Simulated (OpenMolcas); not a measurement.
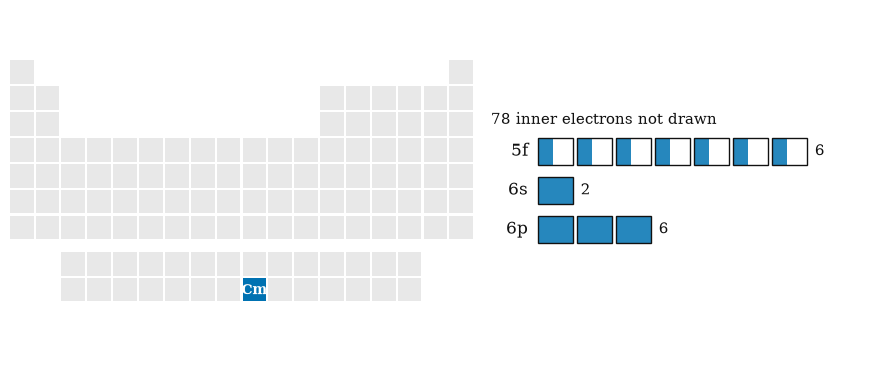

Left, the place of curium in the periodic table; right, the outer shells of the leading configuration of the lowest level: a box for each of the 2l + 1 orbitals, shaded by the share of the shell that is filled, with the electron count at the right.

**Multiconfigurational calculation for Cm⁴⁺ complex (part 1 of 2)**

System: Cm⁴⁺ with 2 ligands (Cl; linear, 2.35 Å), with no charges around it.
Method: state-averaged CASSCF, active space 6 electrons in the shell 5f, basis ANO-RCC-VTZP on the metal and ANO-RCC-VTZP on the ligands, DKH2 scalar Hamiltonian, spin-orbit coupling by RASSI with atomic mean-field integrals (OpenMolcas).

## Input file
```
&GATEWAY
Coord
3

Cm 0.0 0.0 0.0
Cl 0.000000 0.000000 2.350000
Cl 0.000000 0.000000 -2.350000
Basis=Cm.ANO-RCC-VTZP,Cl.ANO-RCC-VTZP
Group=XYZ
NoMove
AngMom=0.0 0.0 0.0
AMFI
RICD
&SEWARD
&RASSCF
FileOrb=start.orb
Symmetry=1
Spin=7
nActEl=6 0 0
Inactive=30 31
Ras2=0 7
CIRoot=7 7 1
SDav=7
CIMx=300
Iter=150 100
PrWF=0.3
OrbListing=Nothing
MaxOrb=0
LevShft=1.0
>>> COPY $Project.JobIph JOB001
&RASSCF
FileOrb=start.orb
Symmetry=1
Spin=5
nActEl=6 0 0
Inactive=30 31
Ras2=0 7
CIRoot=140 140 1
SDav=140
CIMx=300
Iter=150 100
PrWF=0.3
OrbListing=Nothing
MaxOrb=0
CIOnly
LevShft=1.0
>>> COPY $Project.JobIph JOB002
&RASSCF
FileOrb=start.orb
Symmetry=1
Spin=3
nActEl=6 0 0
Inactive=30 31
Ras2=0 7
CIRoot=162 162 1
SDav=588
CIMx=300
Iter=150 100
PrWF=0.3
OrbListing=Nothing
MaxOrb=0
CIOnly
LevShft=1.0
>>> COPY $Project.JobIph JOB003
&RASSCF
FileOrb=start.orb
Symmetry=1
Spin=1
nActEl=6 0 0
Inactive=30 31
Ras2=0 7
CIRoot=162 162 1
SDav=490
CIMx=300
Iter=150 100
PrWF=0.3
OrbListing=Nothing
MaxOrb=0
CIOnly
LevShft=1.0
>>> COPY $Project.JobIph JOB004
&RASSI
NrOfJobIphs=4 7 85 75 2
1 2 3 4 5 6 7
1 2 3 4 5 6 7 8 9 10 11 12 13 14 15 16 17 18 19 20 21 22 23 24 25 26 27
28 29 30 31 32 33 34 35 36 37 38 39 40 41 42 43 44 45 46 47 48 49 50 51
52 53 54 55 56 57 58 59 60 61 62 63 64 65 66 67 68 69 70 71 72 73 74 75
76 77 78 79 80 81 82 83 84 85
1 2 3 4 5 6 7 8 9 10 11 12 13 14 15 16 17 18 19 20 21 22 23 24 25 26 27
28 29 30 31 32 33 34 35 36 37 38 39 40 41 42 43 44 45 46 47 48 49 50 51
52 53 54 55 56 57 58 59 60 61 62 63 64 65 66 67 68 69 70 71 72 73 74 75
1 2
IphNames
JOB001
JOB002
JOB003
JOB004
EJob
SpinOrbit
DIPRint=1.0
SOCoupling=1000.0
Subsets=2
Property=9
'ANGMOM' 1 'ANGMOM' 2 'ANGMOM' 3 'MLTPL  1' 1 'MLTPL  1' 2 'MLTPL  1' 3
'AMFI' 1 'AMFI' 2 'AMFI' 3
SOProperty=3
'ANGMOM' 1 'ANGMOM' 2 'ANGMOM' 3
```

The file start.orb holds starting orbitals from an earlier step. A driver script formed the levels outside the program, from RASSI's spin-orbit matrix and the active-space energies, averaged over the components of each term or state.

Run as:
```bash
OMP_NUM_THREADS=1 MOLCAS_MEM=3686 MOLCAS_PROJECT=a pymolcas a.inp > a.log  # once for each step of the input, in one work folder
```

## The program's output (extracts)
```
--- SEWARD ---
Basis set label: CM.ANO-RCC...9S8P6D4F2G1H.

      Electronic valence basis set:
      ------------------
      Associated Effective Charge  96.000000 au
      Associated Actual Charge     96.000000 au
      Nuclear Model: Point charge

      Shell  nPrim  nBasis  Cartesian Spherical Contaminant
         s      26       9        X
         p      23       8        X
         d      17       6                 X
         f      13       4                 X
         g       5       2                 X
         h       3       1                 X
                  Relativistic Douglas-Kroll-Hess integrals:
                    - DKH order of Hamiltonian: 2
                    - DKH order of Properties : 0
                  Atomic mean-field integrals
--- RASSCF ---
Wave function specifications:
      -----------------------------

      Number of closed shell electrons         122
      Number of electrons in active shells       6
      Max number of holes in RAS1 space          0
      Max nr of electrons in RAS3 space          0
      Number of inactive orbitals               61
      Number of active orbitals                  7
      Number of secondary orbitals             120
      Spin quantum number                      3.0
      State symmetry                             1
Orbital specifications:
      -----------------------

      Symmetry species                           1   2
                                                ag  au
      Frozen orbitals                            0   0
      Inactive orbitals                         30  31
      Active orbitals                            0   7
      RAS1 orbitals                              0   0
      RAS2 orbitals                              0   7
      RAS3 orbitals                              0   0
      Secondary orbitals                        61  59
      Deleted orbitals                           0   0
      Number of basis functions                 91  97
      Number of CSFs                             7
      Number of root(s) required                 7
      Iter CI   SX   CI       RASSCF       Energy    max ROT     max BLB   max BLB  Level Ln srch  Step   QN
          iter iter root      energy       change     param      element    value   shift minimum  type update
 Nr of preliminary CI iterations:   1
      Total energies have been shifted. Add               -32000.00 au
        1   1   12    0  -111.50499685    0.00E+00  -6.83E-02   21  54 1  3.46E-01*  1.57   0.00    SX    NO
        2   1   13    0  -111.99534998   -4.90E-01* -6.58E-02   30  42 1  2.47E-01*  1.21   0.00    SX    NO
        3   1   13    0  -112.18296417   -1.88E-01* -5.74E-02   30  42 1  1.65E-01*  1.10   0.00    SX    NO
        4   1   13    0  -112.25940226   -7.64E-02* -4.51E-02   28  41 1 -1.11E-01*  1.01   0.00    SX    NO
        5   1   13    0  -112.29318224   -3.38E-02* -5.29E-02   28  41 1 -7.38E-02*  0.96   2.50    LS   YES
        6   1   13    0  -112.31263639   -1.95E-02* -3.12E-02   31  69 2  3.02E-02*  0.90   1.29    QN   YES
        7   1   13    0  -112.31903530   -6.40E-03* -2.34E-02   30  54 1 -2.83E-02*  0.88   1.65    QN   YES
        8   1   11    0  -112.32180542   -2.77E-03* -1.25E-02   30  54 1 -1.68E-02*  0.89   1.33    QN   YES
        9   1   11    0  -112.32240708   -6.02E-04* -8.79E-03   30  54 1 -8.55E-03*  0.88   1.46    QN   YES
       10   1   11    0  -112.32263044   -2.23E-04* -5.78E-03   31  69 2 -3.15E-03*  0.89   1.38    QN   YES
        ...
       19   1    7    0  -112.32276651   -6.20E-08*  2.88E-05   30  42 1 -9.57E-05   0.88   1.79    LS   YES
       20   1    6    0  -112.32276652   -1.52E-08* -9.45E-05   30  42 1 -7.61E-05   0.88   1.01    QN   YES
       21   1    6    0  -112.32276654   -1.58E-08* -8.48E-05   30  42 1 -4.26E-05   0.88   1.85    QN   YES
       22   1    5    0  -112.32276654   -5.78E-09   9.44E-06   31  59 2 -1.70E-05   0.88   1.17    QN   YES
      Convergence after 22 iterations
       23   1    5    0  -112.32276654   -3.20E-10   9.44E-06   31  59 2 -1.05E-05   0.88   1.17    QN   YES
      Natural orbitals and occupation numbers for root  1
      sym 2:   1.000000   1.000000   1.000000  -0.000000   1.000000   1.000000   1.000000
      Natural orbitals and occupation numbers for root  2
      sym 2:  -0.000000   1.000000   1.000000   1.000000   1.000000   1.000000   1.000000
      Natural orbitals and occupation numbers for root  3
      sym 2:   1.000000   1.000000  -0.000000   1.000000   1.000000   1.000000   1.000000
::    RASSCF root number  1 Total energy: -32112.36237307
::    RASSCF root number  2 Total energy: -32112.33209660
::    RASSCF root number  3 Total energy: -32112.33209660
::    RASSCF root number  4 Total energy: -32112.31320242
::    RASSCF root number  5 Total energy: -32112.31320242
::    RASSCF root number  6 Total energy: -32112.30319734
::    RASSCF root number  7 Total energy: -32112.30319734
--- RASSCF ---
Wave function specifications:
      -----------------------------

      Number of closed shell electrons         122
      Number of electrons in active shells       6
      Max number of holes in RAS1 space          0
      Max nr of electrons in RAS3 space          0
      Number of inactive orbitals               61
      Number of active orbitals                  7
      Number of secondary orbitals             120
      Spin quantum number                      2.0
      State symmetry                             1
Orbital specifications:
      -----------------------

      Symmetry species                           1   2
                                                ag  au
      Frozen orbitals                            0   0
      Inactive orbitals                         30  31
      Active orbitals                            0   7
      RAS1 orbitals                              0   0
      RAS2 orbitals                              0   7
      RAS3 orbitals                              0   0
      Secondary orbitals                        61  59
      Deleted orbitals                           0   0
      Number of basis functions                 91  97
      Number of CSFs                           140
      Number of root(s) required               140
      Iter CI   SX   CI       RASSCF       Energy    max ROT     max BLB   max BLB  Level Ln srch  Step   QN
          iter iter root      energy       change     param      element    value   shift minimum  type update
 Nr of preliminary CI iterations:   1
        1   1    0    0-32112.15562794    0.00E+00   0.00E+00   38  45 2 -1.31E-02*  0.00   0.00    SX    NO
      Natural orbitals and occupation numbers for root  1
      sym 2:   0.998182   0.963456   0.998182   0.076794   0.999965   0.963456   0.999965
      Natural orbitals and occupation numbers for root  2
      sym 2:   0.840941   1.079375   0.995733   0.395217   0.871985   0.966058   0.850691
      Natural orbitals and occupation numbers for root  3
      sym 2:   1.079375   0.395217   0.871985   0.995733   0.850691   0.966058   0.840941
::    RASSCF root number  1 Total energy: -32112.25249125
::    RASSCF root number  2 Total energy: -32112.25173157
::    RASSCF root number  3 Total energy: -32112.25173157
::    RASSCF root number  4 Total energy: -32112.24941720
::    RASSCF root number  5 Total energy: -32112.24941720
::    RASSCF root number  6 Total energy: -32112.24884207
::    RASSCF root number  7 Total energy: -32112.24884207
::    RASSCF root number  8 Total energy: -32112.24356713
::    RASSCF root number  9 Total energy: -32112.24356713
::    RASSCF root number 10 Total energy: -32112.24300623
::    RASSCF root number 11 Total energy: -32112.24300623
::    RASSCF root number 12 Total energy: -32112.24134460
::    RASSCF root number 13 Total energy: -32112.24134460
::    RASSCF root number 14 Total energy: -32112.23760970
::    RASSCF root number 15 Total energy: -32112.23760970
::    RASSCF root number 16 Total energy: -32112.23589658
::    RASSCF root number 17 Total energy: -32112.23589658
::    RASSCF root number 18 Total energy: -32112.23381334
::    RASSCF root number 19 Total energy: -32112.23053013
::    RASSCF root number 20 Total energy: -32112.23053013
::    RASSCF root number 21 Total energy: -32112.22661884
::    RASSCF root number 22 Total energy: -32112.22661884
::    RASSCF root number 23 Total energy: -32112.22599837
::    RASSCF root number 24 Total energy: -32112.22498628
::    RASSCF root number 25 Total energy: -32112.22498628
::    RASSCF root number 26 Total energy: -32112.22220014
::    RASSCF root number 27 Total energy: -32112.22220014
::    RASSCF root number 28 Total energy: -32112.22044359
::    RASSCF root number 29 Total energy: -32112.22044359
::    RASSCF root number 30 Total energy: -32112.21929846
--- RASSCF ---
Wave function specifications:
      -----------------------------

      Number of closed shell electrons         122
      Number of electrons in active shells       6
      Max number of holes in RAS1 space          0
      Max nr of electrons in RAS3 space          0
      Number of inactive orbitals               61
      Number of active orbitals                  7
      Number of secondary orbitals             120
      Spin quantum number                      1.0
      State symmetry                             1
Orbital specifications:
      -----------------------

      Symmetry species                           1   2
                                                ag  au
      Frozen orbitals                            0   0
      Inactive orbitals                         30  31
      Active orbitals                            0   7
      RAS1 orbitals                              0   0
      RAS2 orbitals                              0   7
      RAS3 orbitals                              0   0
      Secondary orbitals                        61  59
      Deleted orbitals                           0   0
      Number of basis functions                 91  97
      Number of CSFs                           588
      Number of root(s) required               162
      Iter CI   SX   CI       RASSCF       Energy    max ROT     max BLB   max BLB  Level Ln srch  Step   QN
          iter iter root      energy       change     param      element    value   shift minimum  type update
 Nr of preliminary CI iterations:   1
        1   1    0    0-32112.15560344    0.00E+00   0.00E+00   24  36 1 -2.73E-02*  0.00   0.00    SX    NO
      Natural orbitals and occupation numbers for root  1
      sym 2:   1.000000   0.967233   1.000000   0.065534   1.000000   0.967233   1.000000
      Natural orbitals and occupation numbers for root  2
      sym 2:   1.000000   0.967233   1.000000   0.065534   1.000000   0.967233   1.000000
      Natural orbitals and occupation numbers for root  3
      sym 2:   0.985712   0.969767   0.985692   0.117658   0.985692   0.969767   0.985712
::    RASSCF root number  1 Total energy: -32112.19385752
::    RASSCF root number  2 Total energy: -32112.19385752
::    RASSCF root number  3 Total energy: -32112.18834160
::    RASSCF root number  4 Total energy: -32112.18834160
::    RASSCF root number  5 Total energy: -32112.18353362
::    RASSCF root number  6 Total energy: -32112.18353362
::    RASSCF root number  7 Total energy: -32112.18117642
::    RASSCF root number  8 Total energy: -32112.18117642
::    RASSCF root number  9 Total energy: -32112.18084751
::    RASSCF root number 10 Total energy: -32112.17891324
::    RASSCF root number 11 Total energy: -32112.17891324
::    RASSCF root number 12 Total energy: -32112.17863599
::    RASSCF root number 13 Total energy: -32112.17863599
::    RASSCF root number 14 Total energy: -32112.17693223
::    RASSCF root number 15 Total energy: -32112.17693223
::    RASSCF root number 16 Total energy: -32112.17540315
::    RASSCF root number 17 Total energy: -32112.17540315
::    RASSCF root number 18 Total energy: -32112.17484215
::    RASSCF root number 19 Total energy: -32112.17484215
::    RASSCF root number 20 Total energy: -32112.17469436
::    RASSCF root number 21 Total energy: -32112.17469436
::    RASSCF root number 22 Total energy: -32112.17459457
::    RASSCF root number 23 Total energy: -32112.17442715
::    RASSCF root number 24 Total energy: -32112.17442715
::    RASSCF root number 25 Total energy: -32112.17411822
::    RASSCF root number 26 Total energy: -32112.17411822
::    RASSCF root number 27 Total energy: -32112.17285021
::    RASSCF root number 28 Total energy: -32112.17285021
::    RASSCF root number 29 Total energy: -32112.17224561
::    RASSCF root number 30 Total energy: -32112.17224561
--- RASSCF ---
Wave function specifications:
      -----------------------------

      Number of closed shell electrons         122
      Number of electrons in active shells       6
      Max number of holes in RAS1 space          0
      Max nr of electrons in RAS3 space          0
      Number of inactive orbitals               61
      Number of active orbitals                  7
      Number of secondary orbitals             120
      Spin quantum number                      0.0
      State symmetry                             1
Orbital specifications:
      -----------------------

      Symmetry species                           1   2
                                                ag  au
      Frozen orbitals                            0   0
      Inactive orbitals                         30  31
      Active orbitals                            0   7
      RAS1 orbitals                              0   0
      RAS2 orbitals                              0   7
      RAS3 orbitals                              0   0
      Secondary orbitals                        61  59
      Deleted orbitals                           0   0
      Number of basis functions                 91  97
      Number of CSFs                           490
      Number of root(s) required               162
      Iter CI   SX   CI       RASSCF       Energy    max ROT     max BLB   max BLB  Level Ln srch  Step   QN
          iter iter root      energy       change     param      element    value   shift minimum  type update
 Nr of preliminary CI iterations:   1
        1   1    0    0-32112.11424440    0.00E+00   0.00E+00   24  36 1 -2.46E-02*  0.00   0.00    SX    NO
      Natural orbitals and occupation numbers for root  1
      sym 2:   1.000000   1.000000   1.000000   0.000000   1.000000   1.000000   1.000000
      Natural orbitals and occupation numbers for root  2
      sym 2:   1.000000   1.000000   1.000000  -0.000000   1.000000   1.000000   1.000000
      Natural orbitals and occupation numbers for root  3
      sym 2:   1.024696   0.936167   1.024696   0.197380   0.940447   0.936167   0.940447
::    RASSCF root number  1 Total energy: -32112.16914445
::    RASSCF root number  2 Total energy: -32112.16914445
::    RASSCF root number  3 Total energy: -32112.14734656
::    RASSCF root number  4 Total energy: -32112.14734656
::    RASSCF root number  5 Total energy: -32112.14678622
::    RASSCF root number  6 Total energy: -32112.14678622
::    RASSCF root number  7 Total energy: -32112.14567104
::    RASSCF root number  8 Total energy: -32112.14561015
::    RASSCF root number  9 Total energy: -32112.14561015
::    RASSCF root number 10 Total energy: -32112.14512772
::    RASSCF root number 11 Total energy: -32112.14512772
::    RASSCF root number 12 Total energy: -32112.14504377
::    RASSCF root number 13 Total energy: -32112.14504377
::    RASSCF root number 14 Total energy: -32112.14480884
::    RASSCF root number 15 Total energy: -32112.14480884
::    RASSCF root number 16 Total energy: -32112.14410193
::    RASSCF root number 17 Total energy: -32112.14410193
::    RASSCF root number 18 Total energy: -32112.14353123
::    RASSCF root number 19 Total energy: -32112.14353123
::    RASSCF root number 20 Total energy: -32112.14181359
::    RASSCF root number 21 Total energy: -32112.14181359
::    RASSCF root number 22 Total energy: -32112.14012136
::    RASSCF root number 23 Total energy: -32112.14012136
::    RASSCF root number 24 Total energy: -32112.13942551
::    RASSCF root number 25 Total energy: -32112.13942551
::    RASSCF root number 26 Total energy: -32112.13941089
::    RASSCF root number 27 Total energy: -32112.13941089
::    RASSCF root number 28 Total energy: -32112.13928839
::    RASSCF root number 29 Total energy: -32112.13928839
::    RASSCF root number 30 Total energy: -32112.13904277
```

(Continued in part 2.) Outcome of the run: converged.

Timing: the OpenMolcas run behind this (3 atoms in its input) took 3.1 min of wall time on one thread of Arm Neoverse V1. The host was shared, so the time is rough.
